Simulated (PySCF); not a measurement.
CH6FSi2 (charge +1)

The calculation's input:

```
import pyscf.grad
from pyscf import gto, dft

mol = gto.Mole()
mol.atom = [
    ('C', (-0.603586, -1.058160, -0.209700)),
    ('F', (1.611754, -0.181997, 0.631990)),
    ('Si', (0.134588, -0.841178, 1.502785)),
    ('Si', (0.925437, -0.378231, -1.060742)),
    ('H', (-1.507996, -0.452083, -0.379268)),
    ('H', (-0.819994, -2.107700, -0.465982)),
    ('H', (-0.312892, 0.297141, 2.323249)),
    ('H', (0.653452, -2.029365, 2.201456)),
    ('H', (0.889903, 1.001230, -1.575502)),
    ('H', (1.856353, -1.325192, -1.697785)),
]
mol.verbose = 3
mol.max_memory = 3720
mol.basis = 'def2-tzvpd'
mol.charge = 1
mol.build()

mf = dft.RKS(mol, xc='pbe0')
mf = mf.density_fit(auxbasis='def2-universal-jkfit')
mf.conv_tol = 1e-09
mf.grids.level = 3
mf.max_cycle = 100
mf.kernel()
if not mf.converged:
    mf = mf.newton().run(mf.mo_coeff, mf.mo_occ)

etot = mf.e_tot
print(f'total energy: {etot:.8f} hartree')
grad = mf.Gradients().kernel()
dip = mf.dip_moment()
pop, q = mf.mulliken_pop()
```

Launched as:

```sh
OMP_NUM_THREADS=2 python run.py
```

Geometry: B3LYP-D3(BJ)/def2-SVP.

Method: PySCF, Gaussian-basis quantum chemistry of an isolated molecule with PySCF, energy and nuclear gradient, functional PBE0.

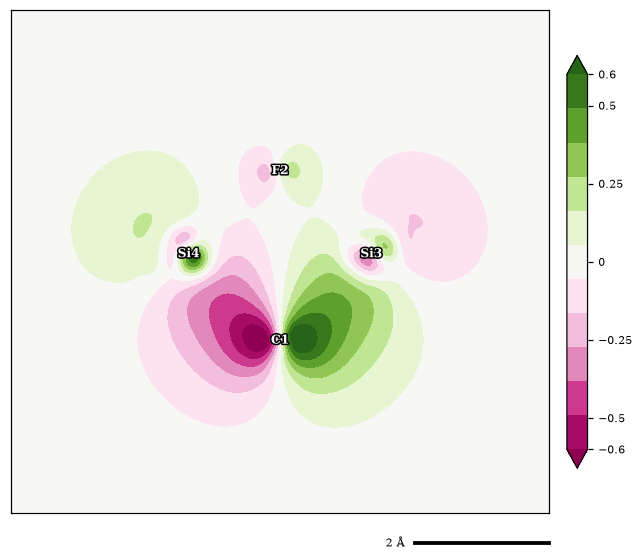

Figure 1. The HOMO on the plane of atoms Si3, C1 and Si4 (values in Å⁻³ᐟ²; the overall sign is arbitrary).

Question: Where does this orbital lie, and at what energy?

Answer: It lies mainly on C1 (about 40 %), Si3 (about 20 %) and Si4 (about 20 %). Its energy is −14.45 eV.

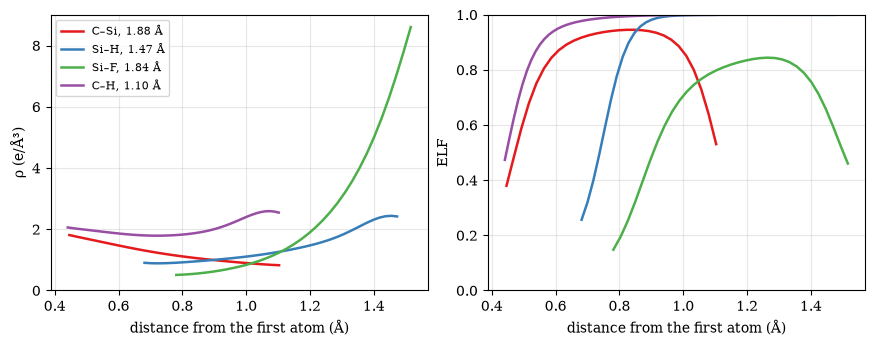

Figure 2. Electron density and electron localisation function along straight lines between neighbouring atoms. The curves leave out the atomic cores.

Question: What can be read from the curves?

Answer: C–Si (1.88 Å): ρ at the midpoint is about 0.95 e/Å³; the ELF peaks at about 0.95 between the atoms (a covalent bond).
Si–H (1.47 Å): ρ is about 0.89 e/Å³ halfway; the ELF climbs to about 1 towards the hydrogen, as it does in any bond to H.
Si–F (1.84 Å): ρ is about 0.65 e/Å³ halfway; the ELF peaks at about 0.85 in the valence shell of F, 0.6 Å from its nucleus, and is about 0.55 at the midpoint.
C–H (1.10 Å): ρ is about 1.9 e/Å³ halfway; the ELF climbs to about 1 towards the hydrogen; an ordinary covalent bond to hydrogen.

Timing: the PySCF run behind this (10 atoms in its input) needed 32 s (wall time) on 2 threads of Intel Xeon Platinum 8488C (Sapphire Rapids). The host was shared, so the time is rough.
